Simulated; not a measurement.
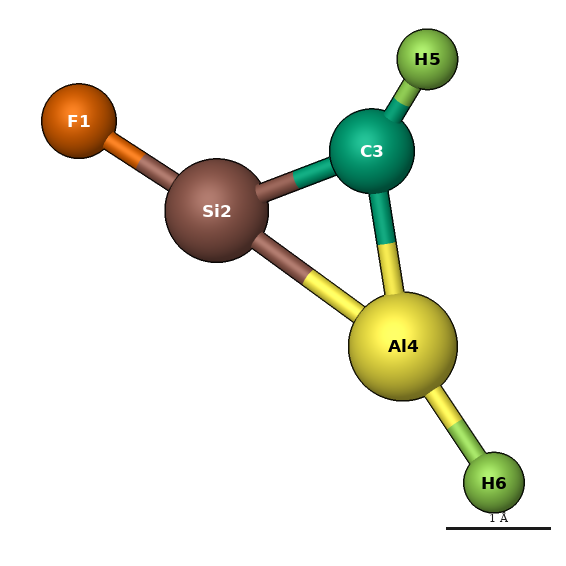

Numbered structure. The computed structure is the end point of a PBE-D4/def2-SVP optimisation. No frequency run is at hand to confirm it as a minimum.

Give the bond lengths.

```
   bond  length (Å)
 F1–Si2       1.642
 Si2–C3       1.759
Si2–Al4       2.294
 C3–Al4       1.924
  C3–H5       1.105
 Al4–H6       1.594
```

Time and hardware: a run of the calculation behind this (6 atoms in its input) took 34 s on 2 threads of Arm Neoverse V1. The host was shared with other jobs. The program was a development build.
